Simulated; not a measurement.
**Molecular dynamics, with input and output: Ge2H5F (part 1 of 4)**

The run: molecular dynamics of Ge2H5F. Method and program: RKS BLYP-D4/def2-SVP.

It belongs to a series of runs on one base structure; here: dynamics from the last frame of an earlier run. Figures and captions count atoms from 1; the log counts them from 0 in places.

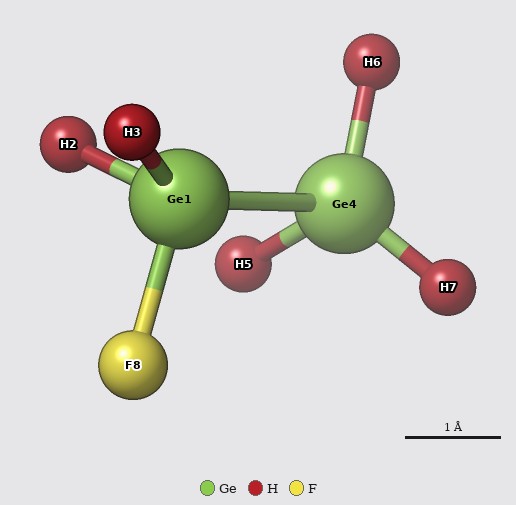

*The starting structure (ball-and-stick view, seen at a tilt; atoms are numbered from 1 in the order of the input). Sticks mark near contacts.*

Bond lengths as drawn: F–Ge 1.82 Å, Ge–Ge 2.48 Å and Ge–H 1.41 to 1.64 Å.

## The input
```yaml
crystal:
  periodic: [false, false, false]
  atoms:
    - { symbol: Ge, position_ang: [0.075592, 0.035485, 0.065306] }
    - { symbol: H, position_ang: [-0.892582, -0.125319, 1.38177] }
    - { symbol: H, position_ang: [1.473356, -0.500538, 0.718539] }
    - { symbol: Ge, position_ang: [-1.163251, 1.996721, -0.82096] }
    - { symbol: H, position_ang: [-2.46493, 1.226847, -0.504339] }
    - { symbol: H, position_ang: [-0.830023, 3.129618, 0.171939] }
    - { symbol: H, position_ang: [-1.096519, 2.268673, -2.20157] }
    - { symbol: F, position_ang: [-0.554319, -1.315887, -0.976879] }
basis:
  gaussian: { orbitals: def2-SVP }
hamiltonian:
  xc: blyp
  dispersion: d4
md:
  timestep: 1.0
  n_steps: 166
  ensemble: nvt_langevin
  temperature: 300.0
  initial_velocities: maxwell_boltzmann
  seed: 780574
  friction: 0.02
  temperature_schedule:
    - { n_steps: 41, end_temperature: 300.0 }
    - { n_steps: 125, end_temperature: 600.0 }
```

Hardware: 4 threads of Arm Neoverse V2, 24 GiB of memory available, shared host.

Launch command:
```bash
dft run input.yaml --threads 4 --pin off --max-ram 5120MiB --backend cpu --events-out ev --progress --plain --runs-dir out
```

## Log
```
Engine: dft, aarch64-unknown-linux-gnu
Functional definition: BLYP
  parameter beta = 0.0042
  parameter a = 0.04918
  parameter b = 0.132
  parameter c = 0.2533
  parameter d = 0.349
  exchange = b88_x(beta = beta)
  correlation = lyp_c(a = a, b = b, c = c, d = d)
1140 factors; their error is unknown
mean field evaluation 1: about -115817.3301 eV, gradient 4.8e1 eV
mean field evaluation 2: about -115788.1595 eV, gradient 1.4e2 eV
mean field evaluation 4: about -115820.6474 eV, gradient 8.4e0 eV
mean field evaluation 8: about -115820.7432 eV, gradient 1.0e-1 eV
mean field evaluation 16: about -115820.6675 eV, gradient 3.5e-5 eV
mean field -115820.66748220 eV, -4256.3310239029 hartree, gradient 3.5e-5 eV, S^2 0.000000; 0 other end points of the search recorded, 0 dependent functions left out
the calculation of the forces begins
reference -115820.66782824 eV, -4256.3310366194 hartree; 39, 39 occupied and 64, 64 virtual orbitals, 1140 factors
md step     0: t =     0.00 fs  T =   262.5 K (target 300.0 K)  F+E_penalty+E_count = -115820.96557480 eV  E_kin = 0.271446 eV  (25 SCF iters)
these checks for a lower state are left out or cut short: starts, cluster_reference, orbital_swaps, neighbouring_geometries, increment
1140 factors; their error is unknown
mean field -115820.72058125 eV, -4256.3329752570 hartree, gradient 4.7e-5 eV, S^2 0.000000; 0 other end points of the search recorded, 0 dependent functions left out
the calculation of the forces begins
reference -115820.72092727 eV, -4256.3329879729 hartree; 39, 39 occupied and 64, 64 virtual orbitals, 1140 factors
md step     1: t =     1.00 fs  T =   259.3 K (target 300.0 K)  F+E_penalty+E_count = -115821.01896100 eV  E_kin = 0.268147 eV  (26 SCF iters, 3 dispersion substeps)
[... from here on the SCF iterations and repeated set-up lines of each step are left out, up to the last step ...]
md step     2: t =     2.00 fs  T =   327.1 K (target 300.0 K)  F+E_penalty+E_count = -115821.10386772 eV  E_kin = 0.338260 eV  (25 SCF iters, 3 dispersion substeps)
md step     3: t =     3.00 fs  T =   365.3 K (target 300.0 K)  F+E_penalty+E_count = -115821.15971398 eV  E_kin = 0.377795 eV  (25 SCF iters, 3 dispersion substeps)
md step     4: t =     4.00 fs  T =   346.9 K (target 300.0 K)  F+E_penalty+E_count = -115821.17173011 eV  E_kin = 0.358680 eV  (25 SCF iters, 3 dispersion substeps)
md step     5: t =     5.00 fs  T =   325.4 K (target 300.0 K)  F+E_penalty+E_count = -115821.15300031 eV  E_kin = 0.336463 eV  (24 SCF iters, 3 dispersion substeps)
md step     6: t =     6.00 fs  T =   342.1 K (target 300.0 K)  F+E_penalty+E_count = -115821.12723749 eV  E_kin = 0.353755 eV  (25 SCF iters, 3 dispersion substeps)
md step     7: t =     7.00 fs  T =   315.2 K (target 300.0 K)  F+E_penalty+E_count = -115821.10820755 eV  E_kin = 0.325913 eV  (25 SCF iters, 3 dispersion substeps)
md step     8: t =     8.00 fs  T =   286.5 K (target 300.0 K)  F+E_penalty+E_count = -115821.09774154 eV  E_kin = 0.296219 eV  (24 SCF iters, 3 dispersion substeps)
md step     9: t =     9.00 fs  T =   294.4 K (target 300.0 K)  F+E_penalty+E_count = -115821.10317025 eV  E_kin = 0.304471 eV  (24 SCF iters, 3 dispersion substeps)
md step    10: t =    10.00 fs  T =   307.2 K (target 300.0 K)  F+E_penalty+E_count = -115821.12459954 eV  E_kin = 0.317693 eV  (24 SCF iters, 3 dispersion substeps)
md step    11: t =    11.00 fs  T =   291.0 K (target 300.0 K)  F+E_penalty+E_count = -115821.15563970 eV  E_kin = 0.300956 eV  (25 SCF iters, 3 dispersion substeps)
md step    12: t =    12.00 fs  T =   293.5 K (target 300.0 K)  F+E_penalty+E_count = -115821.19392469 eV  E_kin = 0.303502 eV  (25 SCF iters, 3 dispersion substeps)
md step    13: t =    13.00 fs  T =   305.0 K (target 300.0 K)  F+E_penalty+E_count = -115821.23240850 eV  E_kin = 0.315357 eV  (25 SCF iters, 3 dispersion substeps)
md step    14: t =    14.00 fs  T =   335.5 K (target 300.0 K)  F+E_penalty+E_count = -115821.26043516 eV  E_kin = 0.346894 eV  (24 SCF iters, 3 dispersion substeps)
md step    15: t =    15.00 fs  T =   298.9 K (target 300.0 K)  F+E_penalty+E_count = -115821.27466777 eV  E_kin = 0.309106 eV  (25 SCF iters, 3 dispersion substeps)
md step    16: t =    16.00 fs  T =   314.1 K (target 300.0 K)  F+E_penalty+E_count = -115821.28621292 eV  E_kin = 0.324779 eV  (25 SCF iters, 3 dispersion substeps)
md step    17: t =    17.00 fs  T =   272.8 K (target 300.0 K)  F+E_penalty+E_count = -115821.30919433 eV  E_kin = 0.282055 eV  (24 SCF iters, 3 dispersion substeps)
md step    18: t =    18.00 fs  T =   362.4 K (target 300.0 K)  F+E_penalty+E_count = -115821.34821233 eV  E_kin = 0.374780 eV  (25 SCF iters, 3 dispersion substeps)
md step    19: t =    19.00 fs  T =   361.6 K (target 300.0 K)  F+E_penalty+E_count = -115821.39424098 eV  E_kin = 0.373966 eV  (24 SCF iters, 3 dispersion substeps)
md step    20: t =    20.00 fs  T =   402.3 K (target 300.0 K)  F+E_penalty+E_count = -115821.43243833 eV  E_kin = 0.416029 eV  (27 SCF iters, 3 dispersion substeps)
md step    21: t =    21.00 fs  T =   442.3 K (target 300.0 K)  F+E_penalty+E_count = -115821.45802222 eV  E_kin = 0.457390 eV  (24 SCF iters, 3 dispersion substeps)
md step    22: t =    22.00 fs  T =   444.6 K (target 300.0 K)  F+E_penalty+E_count = -115821.47525638 eV  E_kin = 0.459727 eV  (24 SCF iters, 3 dispersion substeps)
md step    23: t =    23.00 fs  T =   455.9 K (target 300.0 K)  F+E_penalty+E_count = -115821.49253912 eV  E_kin = 0.471438 eV  (24 SCF iters, 3 dispersion substeps)
md step    24: t =    24.00 fs  T =   529.7 K (target 300.0 K)  F+E_penalty+E_count = -115821.51354582 eV  E_kin = 0.547796 eV  (24 SCF iters, 3 dispersion substeps)
md step    25: t =    25.00 fs  T =   578.9 K (target 300.0 K)  F+E_penalty+E_count = -115821.53565705 eV  E_kin = 0.598658 eV  (24 SCF iters, 3 dispersion substeps)
md step    26: t =    26.00 fs  T =   593.3 K (target 300.0 K)  F+E_penalty+E_count = -115821.56154201 eV  E_kin = 0.613485 eV  (24 SCF iters, 3 dispersion substeps)
md step    27: t =    27.00 fs  T =   648.7 K (target 300.0 K)  F+E_penalty+E_count = -115821.59593891 eV  E_kin = 0.670849 eV  (24 SCF iters, 3 dispersion substeps)
md step    28: t =    28.00 fs  T =   696.4 K (target 300.0 K)  F+E_penalty+E_count = -115821.63255814 eV  E_kin = 0.720152 eV  (24 SCF iters, 3 dispersion substeps)
md step    29: t =    29.00 fs  T =   684.6 K (target 300.0 K)  F+E_penalty+E_count = -115821.64901171 eV  E_kin = 0.707926 eV  (24 SCF iters, 3 dispersion substeps)
md step    30: t =    30.00 fs  T =   654.4 K (target 300.0 K)  F+E_penalty+E_count = -115821.63532427 eV  E_kin = 0.676652 eV  (24 SCF iters, 3 dispersion substeps)
md step    31: t =    31.00 fs  T =   596.8 K (target 300.0 K)  F+E_penalty+E_count = -115821.59377952 eV  E_kin = 0.617180 eV  (24 SCF iters, 3 dispersion substeps)
md step    32: t =    32.00 fs  T =   546.7 K (target 300.0 K)  F+E_penalty+E_count = -115821.54610118 eV  E_kin = 0.565381 eV  (23 SCF iters, 3 dispersion substeps)
md step    33: t =    33.00 fs  T =   505.3 K (target 300.0 K)  F+E_penalty+E_count = -115821.51583862 eV  E_kin = 0.522511 eV  (23 SCF iters, 3 dispersion substeps)
md step    34: t =    34.00 fs  T =   491.5 K (target 300.0 K)  F+E_penalty+E_count = -115821.50878247 eV  E_kin = 0.508232 eV  (24 SCF iters, 3 dispersion substeps)
md step    35: t =    35.00 fs  T =   512.8 K (target 300.0 K)  F+E_penalty+E_count = -115821.50535396 eV  E_kin = 0.530239 eV  (24 SCF iters, 3 dispersion substeps)
md step    36: t =    36.00 fs  T =   485.4 K (target 300.0 K)  F+E_penalty+E_count = -115821.48157672 eV  E_kin = 0.501973 eV  (24 SCF iters, 3 dispersion substeps)
md step    37: t =    37.00 fs  T =   432.2 K (target 300.0 K)  F+E_penalty+E_count = -115821.43806512 eV  E_kin = 0.446970 eV  (24 SCF iters, 3 dispersion substeps)
md step    38: t =    38.00 fs  T =   379.1 K (target 300.0 K)  F+E_penalty+E_count = -115821.39054290 eV  E_kin = 0.392067 eV  (24 SCF iters, 3 dispersion substeps)
md step    39: t =    39.00 fs  T =   316.7 K (target 300.0 K)  F+E_penalty+E_count = -115821.35406945 eV  E_kin = 0.327511 eV  (24 SCF iters, 3 dispersion substeps)
md step    40: t =    40.00 fs  T =   286.8 K (target 300.0 K)  F+E_penalty+E_count = -115821.34145975 eV  E_kin = 0.296578 eV  (24 SCF iters, 3 dispersion substeps)
md step    41: t =    41.00 fs  T =   323.7 K (target 300.0 K)  F+E_penalty+E_count = -115821.35560839 eV  E_kin = 0.334765 eV  (25 SCF iters, 3 dispersion substeps)
md step    42: t =    42.00 fs  T =   310.2 K (target 301.2 K)  F+E_penalty+E_count = -115821.38723974 eV  E_kin = 0.320766 eV  (25 SCF iters, 3 dispersion substeps)
md step    43: t =    43.00 fs  T =   315.7 K (target 303.6 K)  F+E_penalty+E_count = -115821.43242461 eV  E_kin = 0.326444 eV  (25 SCF iters, 3 dispersion substeps)
md step    44: t =    44.00 fs  T =   390.4 K (target 306.0 K)  F+E_penalty+E_count = -115821.48541177 eV  E_kin = 0.403717 eV  (25 SCF iters, 3 dispersion substeps)
md step    45: t =    45.00 fs  T =   480.8 K (target 308.4 K)  F+E_penalty+E_count = -115821.53016117 eV  E_kin = 0.497136 eV  (24 SCF iters, 3 dispersion substeps)
md step    46: t =    46.00 fs  T =   495.7 K (target 310.8 K)  F+E_penalty+E_count = -115821.54669056 eV  E_kin = 0.512549 eV  (24 SCF iters, 3 dispersion substeps)
md step    47: t =    47.00 fs  T =   427.8 K (target 313.2 K)  F+E_penalty+E_count = -115821.53065546 eV  E_kin = 0.442346 eV  (24 SCF iters, 3 dispersion substeps)
md step    48: t =    48.00 fs  T =   392.4 K (target 315.6 K)  F+E_penalty+E_count = -115821.50141625 eV  E_kin = 0.405824 eV  (24 SCF iters, 3 dispersion substeps)
md step    49: t =    49.00 fs  T =   392.9 K (target 318.0 K)  F+E_penalty+E_count = -115821.48795711 eV  E_kin = 0.406313 eV  (25 SCF iters, 3 dispersion substeps)
md step    50: t =    50.00 fs  T =   395.8 K (target 320.4 K)  F+E_penalty+E_count = -115821.49738350 eV  E_kin = 0.409320 eV  (24 SCF iters, 3 dispersion substeps)
md step    51: t =    51.00 fs  T =   403.3 K (target 322.8 K)  F+E_penalty+E_count = -115821.51766085 eV  E_kin = 0.417066 eV  (24 SCF iters, 3 dispersion substeps)
md step    52: t =    52.00 fs  T =   368.4 K (target 325.2 K)  F+E_penalty+E_count = -115821.53694185 eV  E_kin = 0.380989 eV  (24 SCF iters, 3 dispersion substeps)
md step    53: t =    53.00 fs  T =   335.2 K (target 327.6 K)  F+E_penalty+E_count = -115821.53986760 eV  E_kin = 0.346621 eV  (24 SCF iters, 3 dispersion substeps)
md step    54: t =    54.00 fs  T =   313.5 K (target 330.0 K)  F+E_penalty+E_count = -115821.52178111 eV  E_kin = 0.324211 eV  (24 SCF iters, 3 dispersion substeps)
md step    55: t =    55.00 fs  T =   290.7 K (target 332.4 K)  F+E_penalty+E_count = -115821.49266297 eV  E_kin = 0.300580 eV  (24 SCF iters, 3 dispersion substeps)
md step    56: t =    56.00 fs  T =   239.6 K (target 334.8 K)  F+E_penalty+E_count = -115821.46753038 eV  E_kin = 0.247724 eV  (24 SCF iters, 3 dispersion substeps)
md step    57: t =    57.00 fs  T =   258.2 K (target 337.2 K)  F+E_penalty+E_count = -115821.46271073 eV  E_kin = 0.267013 eV  (24 SCF iters, 3 dispersion substeps)
md step    58: t =    58.00 fs  T =   305.0 K (target 339.6 K)  F+E_penalty+E_count = -115821.47758209 eV  E_kin = 0.315434 eV  (24 SCF iters, 3 dispersion substeps)
md step    59: t =    59.00 fs  T =   342.4 K (target 342.0 K)  F+E_penalty+E_count = -115821.50516242 eV  E_kin = 0.354089 eV  (24 SCF iters, 3 dispersion substeps)
md step    60: t =    60.00 fs  T =   359.6 K (target 344.4 K)  F+E_penalty+E_count = -115821.53464423 eV  E_kin = 0.371873 eV  (24 SCF iters, 3 dispersion substeps)
md step    61: t =    61.00 fs  T =   447.1 K (target 346.8 K)  F+E_penalty+E_count = -115821.55224952 eV  E_kin = 0.462386 eV  (24 SCF iters, 3 dispersion substeps)
md step    62: t =    62.00 fs  T =   441.3 K (target 349.2 K)  F+E_penalty+E_count = -115821.55276151 eV  E_kin = 0.456306 eV  (24 SCF iters, 3 dispersion substeps)
md step    63: t =    63.00 fs  T =   443.4 K (target 351.6 K)  F+E_penalty+E_count = -115821.54582047 eV  E_kin = 0.458492 eV  (24 SCF iters, 3 dispersion substeps)
md step    64: t =    64.00 fs  T =   428.4 K (target 354.0 K)  F+E_penalty+E_count = -115821.54394254 eV  E_kin = 0.442953 eV  (26 SCF iters, 3 dispersion substeps)
md step    65: t =    65.00 fs  T =   419.7 K (target 356.4 K)  F+E_penalty+E_count = -115821.55148657 eV  E_kin = 0.433988 eV  (24 SCF iters, 3 dispersion substeps)
md step    66: t =    66.00 fs  T =   411.0 K (target 358.8 K)  F+E_penalty+E_count = -115821.57339687 eV  E_kin = 0.425035 eV  (25 SCF iters, 3 dispersion substeps)
md step    67: t =    67.00 fs  T =   420.8 K (target 361.2 K)  F+E_penalty+E_count = -115821.60614540 eV  E_kin = 0.435133 eV  (24 SCF iters, 3 dispersion substeps)
md step    68: t =    68.00 fs  T =   445.5 K (target 363.6 K)  F+E_penalty+E_count = -115821.63839245 eV  E_kin = 0.460657 eV  (24 SCF iters, 3 dispersion substeps)
md step    69: t =    69.00 fs  T =   408.9 K (target 366.0 K)  F+E_penalty+E_count = -115821.65751077 eV  E_kin = 0.422797 eV  (24 SCF iters, 3 dispersion substeps)
md step    70: t =    70.00 fs  T =   366.1 K (target 368.4 K)  F+E_penalty+E_count = -115821.65925125 eV  E_kin = 0.378611 eV  (24 SCF iters, 3 dispersion substeps)
md step    71: t =    71.00 fs  T =   337.7 K (target 370.8 K)  F+E_penalty+E_count = -115821.64836137 eV  E_kin = 0.349250 eV  (24 SCF iters, 3 dispersion substeps)
md step    72: t =    72.00 fs  T =   366.8 K (target 373.2 K)  F+E_penalty+E_count = -115821.63097102 eV  E_kin = 0.379351 eV  (24 SCF iters, 3 dispersion substeps)
md step    73: t =    73.00 fs  T =   357.2 K (target 375.6 K)  F+E_penalty+E_count = -115821.61681775 eV  E_kin = 0.369380 eV  (24 SCF iters, 3 dispersion substeps)
md step    74: t =    74.00 fs  T =   406.7 K (target 378.0 K)  F+E_penalty+E_count = -115821.61312386 eV  E_kin = 0.420583 eV  (24 SCF iters, 3 dispersion substeps)
md step    75: t =    75.00 fs  T =   484.5 K (target 380.4 K)  F+E_penalty+E_count = -115821.62033055 eV  E_kin = 0.501059 eV  (24 SCF iters, 3 dispersion substeps)
md step    76: t =    76.00 fs  T =   496.3 K (target 382.8 K)  F+E_penalty+E_count = -115821.62942782 eV  E_kin = 0.513181 eV  (24 SCF iters, 3 dispersion substeps)
md step    77: t =    77.00 fs  T =   452.9 K (target 385.2 K)  F+E_penalty+E_count = -115821.62664332 eV  E_kin = 0.468329 eV  (24 SCF iters, 3 dispersion substeps)
md step    78: t =    78.00 fs  T =   390.1 K (target 387.6 K)  F+E_penalty+E_count = -115821.60558153 eV  E_kin = 0.403359 eV  (24 SCF iters, 3 dispersion substeps)
md step    79: t =    79.00 fs  T =   392.5 K (target 390.0 K)  F+E_penalty+E_count = -115821.57099598 eV  E_kin = 0.405841 eV  (24 SCF iters, 3 dispersion substeps)
md step    80: t =    80.00 fs  T =   356.6 K (target 392.4 K)  F+E_penalty+E_count = -115821.53411310 eV  E_kin = 0.368766 eV  (24 SCF iters, 3 dispersion substeps)
md step    81: t =    81.00 fs  T =   344.9 K (target 394.8 K)  F+E_penalty+E_count = -115821.50906655 eV  E_kin = 0.356650 eV  (24 SCF iters, 3 dispersion substeps)
md step    82: t =    82.00 fs  T =   338.7 K (target 397.2 K)  F+E_penalty+E_count = -115821.50392351 eV  E_kin = 0.350233 eV  (24 SCF iters, 3 dispersion substeps)
md step    83: t =    83.00 fs  T =   392.1 K (target 399.6 K)  F+E_penalty+E_count = -115821.51433766 eV  E_kin = 0.405506 eV  (24 SCF iters, 3 dispersion substeps)
md step    84: t =    84.00 fs  T =   407.5 K (target 402.0 K)  F+E_penalty+E_count = -115821.52404076 eV  E_kin = 0.421420 eV  (24 SCF iters, 3 dispersion substeps)
md step    85: t =    85.00 fs  T =   411.8 K (target 404.4 K)  F+E_penalty+E_count = -115821.51825953 eV  E_kin = 0.425786 eV  (24 SCF iters, 3 dispersion substeps)
md step    86: t =    86.00 fs  T =   404.0 K (target 406.8 K)  F+E_penalty+E_count = -115821.49005567 eV  E_kin = 0.417778 eV  (27 SCF iters, 3 dispersion substeps)
md step    87: t =    87.00 fs  T =   395.8 K (target 409.2 K)  F+E_penalty+E_count = -115821.44561501 eV  E_kin = 0.409309 eV  (24 SCF iters, 3 dispersion substeps)
md step    88: t =    88.00 fs  T =   401.2 K (target 411.6 K)  F+E_penalty+E_count = -115821.40975767 eV  E_kin = 0.414922 eV  (24 SCF iters, 3 dispersion substeps)
md step    89: t =    89.00 fs  T =   403.7 K (target 414.0 K)  F+E_penalty+E_count = -115821.40734889 eV  E_kin = 0.417407 eV  (24 SCF iters, 3 dispersion substeps)
md step    90: t =    90.00 fs  T =   439.4 K (target 416.4 K)  F+E_penalty+E_count = -115821.44251806 eV  E_kin = 0.454327 eV  (24 SCF iters, 3 dispersion substeps)
md step    91: t =    91.00 fs  T =   479.3 K (target 418.8 K)  F+E_penalty+E_count = -115821.49083517 eV  E_kin = 0.495641 eV  (24 SCF iters, 3 dispersion substeps)
md step    92: t =    92.00 fs  T =   532.1 K (target 421.2 K)  F+E_penalty+E_count = -115821.53475623 eV  E_kin = 0.550261 eV  (24 SCF iters, 3 dispersion substeps)
md step    93: t =    93.00 fs  T =   496.3 K (target 423.6 K)  F+E_penalty+E_count = -115821.55603636 eV  E_kin = 0.513217 eV  (24 SCF iters, 3 dispersion substeps)
```

Timing: the BLYP-D4/def2-SVP dynamics run behind this (8 atoms in its input) needed 2 min of wall time on 4 threads of Arm Neoverse V2. The machine was shared, so the time is rough. The program was a development build.
